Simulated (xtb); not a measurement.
# C3H9Al (AlH2(nPr)) at GFN2-xTB

Aim: the vertical ionisation energy of C3H9Al (AlH2(nPr)) at GFN2-xTB, from 2 runs. 

The calculation is run with xtb 6.7.1.

2 further runs of the same task are left out: 2 set aside as unsound or not needed.

### 1 The molecule

C3H9Al: 13 atoms, total charge 0, spin state singlet. As SMILES, `[H][Al]([H])[CH2]CC`. The shape comes from GFN2-xTB, which is rough for such elements, and wasn't checked as a minimum. This is one conformer, not always the lowest.

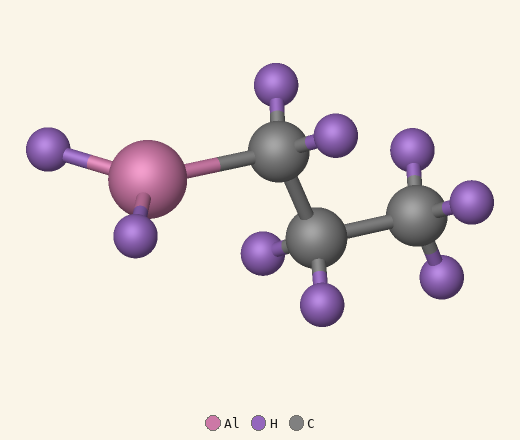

Viewed from a chosen angle; aluminium pink, hydrogen purple, carbon grey.

### 2 Energy and forces at GFN2-xTB

File start.xyz:

```xyz
13

Al     1.162780     1.964510     0.786450
H      2.711280     2.049430     0.816780
H      0.466250     3.347950     0.723760
C      0.165270     0.237140     0.768250
C     -0.164210    -0.244340    -0.661950
C     -0.930130    -1.563340    -0.657210
H     -0.785200     0.304650     1.324630
H      0.734870    -0.563930     1.269190
H      0.764090    -0.366610    -1.229130
H     -0.758490     0.517510    -1.176590
H     -1.873380    -1.454580    -0.125020
H     -1.145760    -1.888000    -1.673350
H     -0.347370    -2.340380    -0.165820
```

The run is started by

```sh
$ xtb --gfn2 --json --chrg 0 --grad --parallel 1 -- start.xyz > out.txt
```

What it wrote, cut to the lines that bear on the results:

```text
* xtb version 6.7.1
[...]
          :  # basis functions                  31          :
[...]
          :  # electrons                        24          :
[...]
          :  Hamiltonian                  GFN2-xTB          :
[...]
          :  net charge                          0          :
          :  unpaired electrons                  0          :
[...]
   *** convergence criteria satisfied after 13 iterations ***
[...]
         ::                     SUMMARY                     ::
         :::::::::::::::::::::::::::::::::::::::::::::::::::::
         :: total energy             -12.057382131788 Eh    ::
         :: gradient norm              0.000411342694 Eh/a0 ::
         :: HOMO-LUMO gap              4.547193960030 eV    ::
         ::.................................................::
         :: SCC energy               -12.219621438906 Eh    ::
         :: -> isotropic ES            0.027423601394 Eh    ::
         :: -> anisotropic ES          0.007114679154 Eh    ::
         :: -> anisotropic XC         -0.002216325002 Eh    ::
         :: -> dispersion             -0.006127507803 Eh    ::
         :: repulsion energy           0.162239307118 Eh    ::
         :: add. restraining           0.000000000000 Eh    ::
         :: total charge              -0.000000000000 e     ::
         :::::::::::::::::::::::::::::::::::::::::::::::::::::
[...]
        12        2.0000           -0.3785082             -10.2997 (HOMO)
        13                         -0.2114019              -5.7525 (LUMO)
[...]
     #   Z          covCN         q      C6AA      α(0)
     1  13 Al       2.622     0.361    94.176    19.825
     2   1 H        0.880    -0.159     8.215     4.487
     3   1 H        0.881    -0.159     8.177     4.476
     4   6 C        3.657    -0.178    24.305     7.077
     5   6 C        3.820    -0.038    21.244     6.559
     6   6 C        3.751    -0.101    22.490     6.763
     7   1 H        0.923     0.058     2.218     2.329
     8   1 H        0.923     0.060     2.205     2.322
     9   1 H        0.924     0.025     2.661     2.551
    10   1 H        0.924     0.027     2.627     2.535
    11   1 H        0.925     0.036     2.496     2.471
    12   1 H        0.925     0.031     2.577     2.510
    13   1 H        0.925     0.036     2.497     2.471
[...]
     #   Z sym  total        # sym  WBO       # sym  WBO       # sym  WBO
 ---------------------------------------------------------------------------
     1  13 Al   3.096 --     4 C    1.035     3 H    0.895     2 H    0.895
     2   1 H    0.974 --     1 Al   0.895
     3   1 H    0.975 --     1 Al   0.895
     4   6 C    3.922 --     1 Al   1.035     5 C    0.974     7 H    0.907
                             8 H    0.906
     5   6 C    3.998 --     6 C    1.016     4 C    0.974     9 H    0.969
                            10 H    0.968
     6   6 C    3.997 --     5 C    1.016    11 H    0.987    13 H    0.987
                            12 H    0.986
     7   1 H    0.997 --     4 C    0.907
     8   1 H    0.996 --     4 C    0.906
     9   1 H    0.999 --     5 C    0.969
    10   1 H    0.999 --     5 C    0.968
[...]
molecular dipole:
                 x           y           z       tot (Debye)
 q only:       -0.255      -0.434       0.044
   full:       -0.339      -0.580       0.017       1.708
molecular quadrupole (traceless):
[...]
          | TOTAL ENERGY              -12.057382131788 Eh   |
          | GRADIENT NORM               0.000411342694 Eh/α |
          | HOMO-LUMO GAP               4.547193960030 eV   |
           -------------------------------------------------
[...]
```

Standard error:

```text
normal termination of xtb
```

Wall time 0.048 s (1 thread of Intel Xeon Platinum 8488C (Sapphire Rapids), shared host).

### 3 The doublet cation: the energy at GFN2-xTB

File mol.json:

```json
{"schema_name": "qcschema_molecule", "schema_version": 2, "symbols": ["Al", "H", "H", "C", "C", "C", "H", "H", "H", "H", "H", "H", "H"], "geometry": [2.19733574, 3.71238587, 1.48617511, 5.12357665, 3.87286141, 1.5434905, 0.88108481, 6.32670858, 1.36770818, 0.31231504, 0.44812965, 1.4517821, -0.31031193, -0.46173568, -1.25090421, -1.75769096, -2.95428444, -1.24194691, -1.48381295, 0.57570506, 2.50318792, 1.38870304, -1.06567325, 2.3984215, 1.44392083, -0.69279249, -2.32271907, -1.43333837, 0.97795217, -2.22343286, -3.54017513, -2.74875783, -0.23625356, -2.1651726, -3.56780292, -3.16217321, -0.65643416, -4.42267723, -0.31335439], "molecular_charge": 1, "molecular_multiplicity": 2}
```

The run is started by

```sh
$ xtb --molden --scc --gfn 2 -- mol.json > run.log 2> xtb.err
```

What it wrote, cut to the lines that bear on the results:

```text
* xtb version 6.7.1
[...]
          :  # basis functions                  31          :
[...]
          :  # electrons                        23          :
[...]
          :  Hamiltonian                  GFN2-xTB          :
[...]
          :  net charge                          1          :
          :  unpaired electrons                  0          :
[...]
   *** convergence criteria satisfied after 19 iterations ***
[...]
         ::                     SUMMARY                     ::
         :::::::::::::::::::::::::::::::::::::::::::::::::::::
         :: total energy             -11.565917964712 Eh    ::
         :: gradient norm              0.053597684517 Eh/a0 ::
         :: HOMO-LUMO gap              4.813032230845 eV    ::
         ::.................................................::
         :: SCC energy               -11.728157272158 Eh    ::
         :: -> isotropic ES            0.113509043945 Eh    ::
         :: -> anisotropic ES         -0.010855745515 Eh    ::
         :: -> anisotropic XC         -0.000502513862 Eh    ::
         :: -> dispersion             -0.004796530506 Eh    ::
         :: repulsion energy           0.162239307447 Eh    ::
         :: add. restraining           0.000000000000 Eh    ::
         :: total charge               1.000000000000 e     ::
         :::::::::::::::::::::::::::::::::::::::::::::::::::::
[...]
        12        1.1353           -0.5989928             -16.2994 (HOMO)
        13                         -0.4221172             -11.4864 (LUMO)
[...]
molecular dipole:
                 x           y           z       tot (Debye)
 q only:        0.564       0.934       0.678
   full:        0.571       0.941       0.761       3.402
molecular quadrupole (traceless):
[...]
          | TOTAL ENERGY              -11.565917964712 Eh   |
          | GRADIENT NORM               0.053597684517 Eh/α |
          | HOMO-LUMO GAP               4.813032230845 eV   |
           -------------------------------------------------
[...]
```

Standard error:

```text
normal termination of xtb
```

It took 0.052 s on 1 thread of Intel Xeon Platinum 8488C (Sapphire Rapids), shared host.

### 4 Results

At GFN2-xTB:

| quantity | value |
| --- | --- |
| singlet C3H9Al: total energy | -12.05738 Eh |
| singlet C3H9Al: dipole moment | 1.71 D |
| singlet C3H9Al: HOMO energy | -10.30 eV |
| singlet C3H9Al: LUMO energy | -5.75 eV |
| singlet C3H9Al: HOMO–LUMO gap | 4.55 eV |
| singlet C3H9Al: dispersion energy | -16.09 kJ/mol |
| singlet C3H9Al: largest force on an atom | 0.011 eV/Å |
| singlet C3H9Al: mean polarisability (D4 model) | 66.4 bohr³ |
| doublet cation: total energy | -11.56592 Eh |
| doublet cation: HOMO energy (partly filled) | -16.30 eV |
| doublet cation: LUMO energy | -11.49 eV |
| doublet cation: dispersion energy | -12.59 kJ/mol |
| doublet cation: mean polarisability (D4 model) | 59.6 bohr³ |
| vertical ionisation energy (to the doublet cation) | 13.373 eV |

What this shows: Removing an electron at fixed nuclei costs 13.37 eV (1290 kJ/mol). xTB total energies overstate such differences by several eV unless an empirical shift is taken off; none is applied here.
